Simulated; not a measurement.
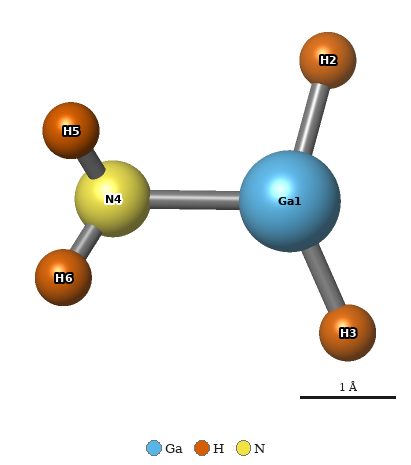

**Figure 1.** The structure as given in the input (ball-and-stick view, seen at a tilt; atoms are numbered from 1 in the order of the input). Sticks mark near contacts. Bond lengths as drawn: Ga–H 1.52 to 1.57 Å, Ga–N 1.86 Å and H–N 1.02 to 1.03 Å.

# Molecular dynamics, with input and output: GaNH$_{4}$ (part 1 of 5)

- system: GaNH$_{4}$
- method: RKS PBE0-D4/def2-mTZVP

It belongs to a series of runs on one base structure; here: dynamics from the last frame of an earlier run. Figures and captions count atoms from 1; the log counts them from 0 in places.

### Input
```yaml
crystal:
  periodic: [false, false, false]
  atoms:
    - { symbol: Ga, position_ang: [-0.018217, -0.001682, -0.092196] }
    - { symbol: H, position_ang: [-0.480833, -0.288647, 1.37686] }
    - { symbol: H, position_ang: [1.228091, 0.4732, -0.815943] }
    - { symbol: "N", position_ang: [-1.610386, 0.384895, -0.979142] }
    - { symbol: H, position_ang: [-2.337853, -0.3259, -0.866772] }
    - { symbol: H, position_ang: [-1.597691, 0.478427, -2.00048] }
basis:
  gaussian: { orbitals: def2-mTZVP }
hamiltonian:
  xc: pbe0
  dispersion: d4
md:
  timestep: 1.0
  n_steps: 150
  ensemble: nve
  temperature: 500.0
  initial_velocities: maxwell_boltzmann
  seed: 715655
  masses: [{ species: H, mass: 2.014 }]
```

Machine: 1 thread of Arm Neoverse V2, 24 GiB of memory available, shared host.

Launched with:
```bash
dft run input.yaml --threads 1 --pin off --max-ram 2048MiB --backend cpu --events-out ev --progress --plain --runs-dir out
```

### What the program printed
```
Engine: dft, aarch64-unknown-linux-gnu
Functional definition: PBE0
  parameter a = 0.25
  parameter kappa = 0.804
  parameter beta = 0.06672455060314922
  exchange = (1 - a)*pbe_x(kappa = kappa, mu = beta*pi^2/3) + a*exact_x
  correlation = pbe_c(beta = beta)
667 factors; integrals over basis functions are off by at most 6.3e-4 eV
mean field evaluation 1: about -53916.9793 eV, gradient 6.5e1 eV
mean field evaluation 2: about -53882.9708 eV, gradient 1.2e2 eV
mean field evaluation 4: about -53924.6017 eV, gradient 4.7e0 eV
mean field evaluation 8: about -53924.6295 eV, gradient 3.1e-1 eV
mean field evaluation 16: about -53924.6297 eV, gradient 6.6e-6 eV
mean field -53924.62967772 eV, -1981.6935892296 hartree, gradient 6.6e-6 eV, S^2 0.000000; 0 other end points of the search recorded, 0 dependent functions left out
the calculation of the forces begins
reference -53924.62970434 eV, -1981.6935902077 hartree; 21, 21 occupied and 46, 46 virtual orbitals, 667 factors
md step     0: t =     0.00 fs  T =   500.0 K  F+E_penalty+E_count = -53924.69142952 eV  E_kin = 0.258520 eV  conserved = -53924.43290952 eV  (25 SCF iters)
these checks for a lower state are left out or cut short: starts, cluster_reference, orbital_swaps, neighbouring_geometries, increment
667 factors; integrals over basis functions are off by at most 6.3e-4 eV
mean field -53924.66599080 eV, -1981.6949237104 hartree, gradient 9.5e-6 eV, S^2 0.000000; 0 other end points of the search recorded, 0 dependent functions left out
the calculation of the forces begins
reference -53924.66601744 eV, -1981.6949246895 hartree; 21, 21 occupied and 46, 46 virtual orbitals, 667 factors
md step     1: t =     1.00 fs  T =   569.8 K  F+E_penalty+E_count = -53924.72776821 eV  E_kin = 0.294628 eV  conserved = -53924.43314002 eV  (28 SCF iters, 3 dispersion substeps)
[... from here on the SCF iterations and repeated set-up lines of each step are left out, up to the last step ...]
md step     2: t =     2.00 fs  T =   639.4 K  F+E_penalty+E_count = -53924.76395203 eV  E_kin = 0.330570 eV  conserved = -53924.43338240 eV  (28 SCF iters, 3 dispersion substeps)
md step     3: t =     3.00 fs  T =   701.3 K  F+E_penalty+E_count = -53924.79618563 eV  E_kin = 0.362577 eV  conserved = -53924.43360827 eV  (27 SCF iters, 3 dispersion substeps)
md step     4: t =     4.00 fs  T =   748.7 K  F+E_penalty+E_count = -53924.82088750 eV  E_kin = 0.387124 eV  conserved = -53924.43376355 eV  (27 SCF iters, 3 dispersion substeps)
md step     5: t =     5.00 fs  T =   777.0 K  F+E_penalty+E_count = -53924.83555138 eV  E_kin = 0.401765 eV  conserved = -53924.43378663 eV  (27 SCF iters, 3 dispersion substeps)
md step     6: t =     6.00 fs  T =   785.4 K  F+E_penalty+E_count = -53924.83972447 eV  E_kin = 0.406076 eV  conserved = -53924.43364894 eV  (27 SCF iters, 3 dispersion substeps)
md step     7: t =     7.00 fs  T =   777.6 K  F+E_penalty+E_count = -53924.83544672 eV  E_kin = 0.402049 eV  conserved = -53924.43339748 eV  (27 SCF iters, 3 dispersion substeps)
md step     8: t =     8.00 fs  T =   760.8 K  F+E_penalty+E_count = -53924.82651521 eV  E_kin = 0.393362 eV  conserved = -53924.43315321 eV  (27 SCF iters, 3 dispersion substeps)
md step     9: t =     9.00 fs  T =   742.0 K  F+E_penalty+E_count = -53924.81665813 eV  E_kin = 0.383628 eV  conserved = -53924.43303038 eV  (27 SCF iters, 3 dispersion substeps)
md step    10: t =    10.00 fs  T =   724.9 K  F+E_penalty+E_count = -53924.80784623 eV  E_kin = 0.374810 eV  conserved = -53924.43303646 eV  (27 SCF iters, 3 dispersion substeps)
md step    11: t =    11.00 fs  T =   710.0 K  F+E_penalty+E_count = -53924.80017028 eV  E_kin = 0.367092 eV  conserved = -53924.43307783 eV  (27 SCF iters, 3 dispersion substeps)
md step    12: t =    12.00 fs  T =   696.5 K  F+E_penalty+E_count = -53924.79318374 eV  E_kin = 0.360109 eV  conserved = -53924.43307445 eV  (27 SCF iters, 3 dispersion substeps)
md step    13: t =    13.00 fs  T =   684.7 K  F+E_penalty+E_count = -53924.78706859 eV  E_kin = 0.354027 eV  conserved = -53924.43304136 eV  (27 SCF iters, 3 dispersion substeps)
md step    14: t =    14.00 fs  T =   675.7 K  F+E_penalty+E_count = -53924.78241910 eV  E_kin = 0.349362 eV  conserved = -53924.43305686 eV  (27 SCF iters, 3 dispersion substeps)
md step    15: t =    15.00 fs  T =   669.0 K  F+E_penalty+E_count = -53924.77906640 eV  E_kin = 0.345891 eV  conserved = -53924.43317588 eV  (27 SCF iters, 3 dispersion substeps)
md step    16: t =    16.00 fs  T =   661.2 K  F+E_penalty+E_count = -53924.77523634 eV  E_kin = 0.341865 eV  conserved = -53924.43337091 eV  (27 SCF iters, 3 dispersion substeps)
md step    17: t =    17.00 fs  T =   646.8 K  F+E_penalty+E_count = -53924.76797227 eV  E_kin = 0.334440 eV  conserved = -53924.43353210 eV  (27 SCF iters, 3 dispersion substeps)
md step    18: t =    18.00 fs  T =   621.4 K  F+E_penalty+E_count = -53924.75482621 eV  E_kin = 0.321298 eV  conserved = -53924.43352820 eV  (25 SCF iters, 3 dispersion substeps)
md step    19: t =    19.00 fs  T =   585.1 K  F+E_penalty+E_count = -53924.73585443 eV  E_kin = 0.302545 eV  conserved = -53924.43330926 eV  (27 SCF iters, 3 dispersion substeps)
md step    20: t =    20.00 fs  T =   544.2 K  F+E_penalty+E_count = -53924.71435170 eV  E_kin = 0.281370 eV  conserved = -53924.43298137 eV  (27 SCF iters, 3 dispersion substeps)
md step    21: t =    21.00 fs  T =   507.8 K  F+E_penalty+E_count = -53924.69527776 eV  E_kin = 0.262529 eV  conserved = -53924.43274857 eV  (27 SCF iters, 3 dispersion substeps)
md step    22: t =    22.00 fs  T =   482.7 K  F+E_penalty+E_count = -53924.68228938 eV  E_kin = 0.249555 eV  conserved = -53924.43273435 eV  (27 SCF iters, 3 dispersion substeps)
md step    23: t =    23.00 fs  T =   470.1 K  F+E_penalty+E_count = -53924.67592965 eV  E_kin = 0.243052 eV  conserved = -53924.43287780 eV  (27 SCF iters, 3 dispersion substeps)
md step    24: t =    24.00 fs  T =   466.9 K  F+E_penalty+E_count = -53924.67443751 eV  E_kin = 0.241411 eV  conserved = -53924.43302690 eV  (27 SCF iters, 3 dispersion substeps)
md step    25: t =    25.00 fs  T =   469.6 K  F+E_penalty+E_count = -53924.67589493 eV  E_kin = 0.242802 eV  conserved = -53924.43309250 eV  (26 SCF iters, 3 dispersion substeps)
md step    26: t =    26.00 fs  T =   476.6 K  F+E_penalty+E_count = -53924.67951564 eV  E_kin = 0.246423 eV  conserved = -53924.43309280 eV  (27 SCF iters, 3 dispersion substeps)
md step    27: t =    27.00 fs  T =   487.9 K  F+E_penalty+E_count = -53924.68536683 eV  E_kin = 0.252273 eV  conserved = -53924.43309414 eV  (27 SCF iters, 3 dispersion substeps)
md step    28: t =    28.00 fs  T =   503.3 K  F+E_penalty+E_count = -53924.69335730 eV  E_kin = 0.260218 eV  conserved = -53924.43313944 eV  (27 SCF iters, 3 dispersion substeps)
md step    29: t =    29.00 fs  T =   521.0 K  F+E_penalty+E_count = -53924.70258534 eV  E_kin = 0.269370 eV  conserved = -53924.43321536 eV  (27 SCF iters, 3 dispersion substeps)
md step    30: t =    30.00 fs  T =   538.3 K  F+E_penalty+E_count = -53924.71156997 eV  E_kin = 0.278306 eV  conserved = -53924.43326418 eV  (27 SCF iters, 3 dispersion substeps)
md step    31: t =    31.00 fs  T =   553.0 K  F+E_penalty+E_count = -53924.71917320 eV  E_kin = 0.285941 eV  conserved = -53924.43323230 eV  (27 SCF iters, 3 dispersion substeps)
md step    32: t =    32.00 fs  T =   565.4 K  F+E_penalty+E_count = -53924.72545554 eV  E_kin = 0.292328 eV  conserved = -53924.43312787 eV  (27 SCF iters, 3 dispersion substeps)
md step    33: t =    33.00 fs  T =   577.5 K  F+E_penalty+E_count = -53924.73160075 eV  E_kin = 0.298569 eV  conserved = -53924.43303222 eV  (27 SCF iters, 3 dispersion substeps)
md step    34: t =    34.00 fs  T =   591.3 K  F+E_penalty+E_count = -53924.73877454 eV  E_kin = 0.305748 eV  conserved = -53924.43302694 eV  (27 SCF iters, 3 dispersion substeps)
md step    35: t =    35.00 fs  T =   607.1 K  F+E_penalty+E_count = -53924.74697581 eV  E_kin = 0.313872 eV  conserved = -53924.43310368 eV  (27 SCF iters, 3 dispersion substeps)
md step    36: t =    36.00 fs  T =   622.7 K  F+E_penalty+E_count = -53924.75513744 eV  E_kin = 0.321963 eV  conserved = -53924.43317487 eV  (27 SCF iters, 3 dispersion substeps)
md step    37: t =    37.00 fs  T =   636.6 K  F+E_penalty+E_count = -53924.76233158 eV  E_kin = 0.329157 eV  conserved = -53924.43317475 eV  (25 SCF iters, 3 dispersion substeps)
md step    38: t =    38.00 fs  T =   649.0 K  F+E_penalty+E_count = -53924.76867150 eV  E_kin = 0.335548 eV  conserved = -53924.43312359 eV  (27 SCF iters, 3 dispersion substeps)
md step    39: t =    39.00 fs  T =   661.2 K  F+E_penalty+E_count = -53924.77497928 eV  E_kin = 0.341883 eV  conserved = -53924.43309632 eV  (27 SCF iters, 3 dispersion substeps)
md step    40: t =    40.00 fs  T =   674.0 K  F+E_penalty+E_count = -53924.78164908 eV  E_kin = 0.348501 eV  conserved = -53924.43314818 eV  (27 SCF iters, 3 dispersion substeps)
md step    41: t =    41.00 fs  T =   685.7 K  F+E_penalty+E_count = -53924.78779712 eV  E_kin = 0.354530 eV  conserved = -53924.43326749 eV  (27 SCF iters, 3 dispersion substeps)
md step    42: t =    42.00 fs  T =   692.5 K  F+E_penalty+E_count = -53924.79145021 eV  E_kin = 0.358075 eV  conserved = -53924.43337527 eV  (27 SCF iters, 3 dispersion substeps)
md step    43: t =    43.00 fs  T =   691.3 K  F+E_penalty+E_count = -53924.79077897 eV  E_kin = 0.357406 eV  conserved = -53924.43337267 eV  (27 SCF iters, 3 dispersion substeps)
md step    44: t =    44.00 fs  T =   681.6 K  F+E_penalty+E_count = -53924.78561501 eV  E_kin = 0.352392 eV  conserved = -53924.43322265 eV  (27 SCF iters, 3 dispersion substeps)
md step    45: t =    45.00 fs  T =   667.2 K  F+E_penalty+E_count = -53924.77800115 eV  E_kin = 0.344990 eV  conserved = -53924.43301141 eV  (27 SCF iters, 3 dispersion substeps)
md step    46: t =    46.00 fs  T =   653.7 K  F+E_penalty+E_count = -53924.77090495 eV  E_kin = 0.337999 eV  conserved = -53924.43290546 eV  (27 SCF iters, 3 dispersion substeps)
md step    47: t =    47.00 fs  T =   643.6 K  F+E_penalty+E_count = -53924.76578470 eV  E_kin = 0.332781 eV  conserved = -53924.43300383 eV  (27 SCF iters, 3 dispersion substeps)
md step    48: t =    48.00 fs  T =   634.2 K  F+E_penalty+E_count = -53924.76116001 eV  E_kin = 0.327926 eV  conserved = -53924.43323399 eV  (27 SCF iters, 3 dispersion substeps)
md step    49: t =    49.00 fs  T =   619.4 K  F+E_penalty+E_count = -53924.75366247 eV  E_kin = 0.320243 eV  conserved = -53924.43341987 eV  (27 SCF iters, 3 dispersion substeps)
md step    50: t =    50.00 fs  T =   594.1 K  F+E_penalty+E_count = -53924.74059902 eV  E_kin = 0.307159 eV  conserved = -53924.43344032 eV  (27 SCF iters, 3 dispersion substeps)
md step    51: t =    51.00 fs  T =   557.9 K  F+E_penalty+E_count = -53924.72175610 eV  E_kin = 0.288450 eV  conserved = -53924.43330575 eV  (27 SCF iters, 3 dispersion substeps)
md step    52: t =    52.00 fs  T =   514.7 K  F+E_penalty+E_count = -53924.69926254 eV  E_kin = 0.266146 eV  conserved = -53924.43311693 eV  (27 SCF iters, 3 dispersion substeps)
md step    53: t =    53.00 fs  T =   470.2 K  F+E_penalty+E_count = -53924.67606679 eV  E_kin = 0.243088 eV  conserved = -53924.43297902 eV  (28 SCF iters, 3 dispersion substeps)
md step    54: t =    54.00 fs  T =   428.2 K  F+E_penalty+E_count = -53924.65433121 eV  E_kin = 0.221396 eV  conserved = -53924.43293525 eV  (28 SCF iters, 3 dispersion substeps)
md step    55: t =    55.00 fs  T =   390.4 K  F+E_penalty+E_count = -53924.63478483 eV  E_kin = 0.201839 eV  conserved = -53924.43294547 eV  (27 SCF iters, 3 dispersion substeps)
md step    56: t =    56.00 fs  T =   356.7 K  F+E_penalty+E_count = -53924.61735230 eV  E_kin = 0.184430 eV  conserved = -53924.43292185 eV  (25 SCF iters, 3 dispersion substeps)
md step    57: t =    57.00 fs  T =   328.1 K  F+E_penalty+E_count = -53924.60246164 eV  E_kin = 0.169645 eV  conserved = -53924.43281703 eV  (27 SCF iters, 3 dispersion substeps)
md step    58: t =    58.00 fs  T =   307.5 K  F+E_penalty+E_count = -53924.59168895 eV  E_kin = 0.158991 eV  conserved = -53924.43269792 eV  (27 SCF iters, 3 dispersion substeps)
md step    59: t =    59.00 fs  T =   297.9 K  F+E_penalty+E_count = -53924.58672617 eV  E_kin = 0.154028 eV  conserved = -53924.43269792 eV  (27 SCF iters, 3 dispersion substeps)
md step    60: t =    60.00 fs  T =   299.0 K  F+E_penalty+E_count = -53924.58746466 eV  E_kin = 0.154605 eV  conserved = -53924.43285921 eV  (26 SCF iters, 3 dispersion substeps)
md step    61: t =    61.00 fs  T =   306.3 K  F+E_penalty+E_count = -53924.59145504 eV  E_kin = 0.158394 eV  conserved = -53924.43306092 eV  (27 SCF iters, 3 dispersion substeps)
md step    62: t =    62.00 fs  T =   314.4 K  F+E_penalty+E_count = -53924.59571446 eV  E_kin = 0.162573 eV  conserved = -53924.43314161 eV  (29 SCF iters, 3 dispersion substeps)
md step    63: t =    63.00 fs  T =   321.2 K  F+E_penalty+E_count = -53924.59912599 eV  E_kin = 0.166073 eV  conserved = -53924.43305309 eV  (27 SCF iters, 3 dispersion substeps)
md step    64: t =    64.00 fs  T =   329.4 K  F+E_penalty+E_count = -53924.60317911 eV  E_kin = 0.170304 eV  conserved = -53924.43287508 eV  (27 SCF iters, 3 dispersion substeps)
md step    65: t =    65.00 fs  T =   344.3 K  F+E_penalty+E_count = -53924.61075523 eV  E_kin = 0.178032 eV  conserved = -53924.43272355 eV  (27 SCF iters, 3 dispersion substeps)
md step    66: t =    66.00 fs  T =   370.6 K  F+E_penalty+E_count = -53924.62429537 eV  E_kin = 0.191631 eV  conserved = -53924.43266466 eV  (27 SCF iters, 3 dispersion substeps)
md step    67: t =    67.00 fs  T =   410.1 K  F+E_penalty+E_count = -53924.64471326 eV  E_kin = 0.212029 eV  conserved = -53924.43268456 eV  (27 SCF iters, 3 dispersion substeps)
md step    68: t =    68.00 fs  T =   462.0 K  F+E_penalty+E_count = -53924.67157740 eV  E_kin = 0.238862 eV  conserved = -53924.43271550 eV  (27 SCF iters, 3 dispersion substeps)
md step    69: t =    69.00 fs  T =   525.0 K  F+E_penalty+E_count = -53924.70415476 eV  E_kin = 0.271445 eV  conserved = -53924.43270942 eV  (27 SCF iters, 3 dispersion substeps)
md step    70: t =    70.00 fs  T =   598.5 K  F+E_penalty+E_count = -53924.74216296 eV  E_kin = 0.309446 eV  conserved = -53924.43271671 eV  (27 SCF iters, 3 dispersion substeps)
md step    71: t =    71.00 fs  T =   681.2 K  F+E_penalty+E_count = -53924.78508393 eV  E_kin = 0.352215 eV  conserved = -53924.43286875 eV  (27 SCF iters, 3 dispersion substeps)
md step    72: t =    72.00 fs  T =   768.1 K  F+E_penalty+E_count = -53924.83036035 eV  E_kin = 0.397134 eV  conserved = -53924.43322604 eV  (27 SCF iters, 3 dispersion substeps)
md step    73: t =    73.00 fs  T =   849.0 K  F+E_penalty+E_count = -53924.87264433 eV  E_kin = 0.438984 eV  conserved = -53924.43366010 eV  (27 SCF iters, 3 dispersion substeps)
md step    74: t =    74.00 fs  T =   912.4 K  F+E_penalty+E_count = -53924.90570356 eV  E_kin = 0.471755 eV  conserved = -53924.43394842 eV  (26 SCF iters, 3 dispersion substeps)
md step    75: t =    75.00 fs  T =   950.9 K  F+E_penalty+E_count = -53924.92563538 eV  E_kin = 0.491664 eV  conserved = -53924.43397115 eV  (25 SCF iters, 3 dispersion substeps)
md step    76: t =    76.00 fs  T =   964.7 K  F+E_penalty+E_count = -53924.93259093 eV  E_kin = 0.498808 eV  conserved = -53924.43378333 eV  (27 SCF iters, 3 dispersion substeps)
md step    77: t =    77.00 fs  T =   960.0 K  F+E_penalty+E_count = -53924.92989799 eV  E_kin = 0.496362 eV  conserved = -53924.43353623 eV  (27 SCF iters, 3 dispersion substeps)
md step    78: t =    78.00 fs  T =   944.5 K  F+E_penalty+E_count = -53924.92169044 eV  E_kin = 0.488327 eV  conserved = -53924.43336369 eV  (27 SCF iters, 3 dispersion substeps)
md step    79: t =    79.00 fs  T =   923.5 K  F+E_penalty+E_count = -53924.91078709 eV  E_kin = 0.477475 eV  conserved = -53924.43331178 eV  (27 SCF iters, 3 dispersion substeps)
md step    80: t =    80.00 fs  T =   898.6 K  F+E_penalty+E_count = -53924.89795337 eV  E_kin = 0.464625 eV  conserved = -53924.43332862 eV  (27 SCF iters, 3 dispersion substeps)
md step    81: t =    81.00 fs  T =   869.2 K  F+E_penalty+E_count = -53924.88271076 eV  E_kin = 0.449395 eV  conserved = -53924.43331555 eV  (27 SCF iters, 3 dispersion substeps)
md step    82: t =    82.00 fs  T =   834.9 K  F+E_penalty+E_count = -53924.86488609 eV  E_kin = 0.431667 eV  conserved = -53924.43321870 eV  (27 SCF iters, 3 dispersion substeps)
md step    83: t =    83.00 fs  T =   797.6 K  F+E_penalty+E_count = -53924.84549466 eV  E_kin = 0.412401 eV  conserved = -53924.43309408 eV  (27 SCF iters, 3 dispersion substeps)
md step    84: t =    84.00 fs  T =   760.0 K  F+E_penalty+E_count = -53924.82601966 eV  E_kin = 0.392960 eV  conserved = -53924.43305919 eV  (27 SCF iters, 3 dispersion substeps)
md step    85: t =    85.00 fs  T =   722.6 K  F+E_penalty+E_count = -53924.80678864 eV  E_kin = 0.373627 eV  conserved = -53924.43316147 eV  (27 SCF iters, 3 dispersion substeps)
md step    86: t =    86.00 fs  T =   682.7 K  F+E_penalty+E_count = -53924.78630388 eV  E_kin = 0.352986 eV  conserved = -53924.43331803 eV  (26 SCF iters, 3 dispersion substeps)
md step    87: t =    87.00 fs  T =   636.3 K  F+E_penalty+E_count = -53924.76239505 eV  E_kin = 0.328998 eV  conserved = -53924.43339746 eV  (27 SCF iters, 3 dispersion substeps)
md step    88: t =    88.00 fs  T =   581.7 K  F+E_penalty+E_count = -53924.73408219 eV  E_kin = 0.300749 eV  conserved = -53924.43333306 eV  (27 SCF iters, 3 dispersion substeps)
md step    89: t =    89.00 fs  T =   521.0 K  F+E_penalty+E_count = -53924.70253064 eV  E_kin = 0.269377 eV  conserved = -53924.43315363 eV  (27 SCF iters, 3 dispersion substeps)
md step    90: t =    90.00 fs  T =   459.6 K  F+E_penalty+E_count = -53924.67059494 eV  E_kin = 0.237655 eV  conserved = -53924.43294041 eV  (27 SCF iters, 3 dispersion substeps)
md step    91: t =    91.00 fs  T =   403.8 K  F+E_penalty+E_count = -53924.64155908 eV  E_kin = 0.208789 eV  conserved = -53924.43276993 eV  (27 SCF iters, 3 dispersion substeps)
md step    92: t =    92.00 fs  T =   358.4 K  F+E_penalty+E_count = -53924.61796270 eV  E_kin = 0.185288 eV  conserved = -53924.43267471 eV  (27 SCF iters, 3 dispersion substeps)
md step    93: t =    93.00 fs  T =   325.9 K  F+E_penalty+E_count = -53924.60113254 eV  E_kin = 0.168498 eV  conserved = -53924.43263459 eV  (27 SCF iters, 3 dispersion substeps)
```

Run time: the PBE0-D4/def2-mTZVP dynamics run behind this (6 atoms in its input) took 4.6 min on one thread of Arm Neoverse V2. The machine was shared with other jobs. The program was a development build.
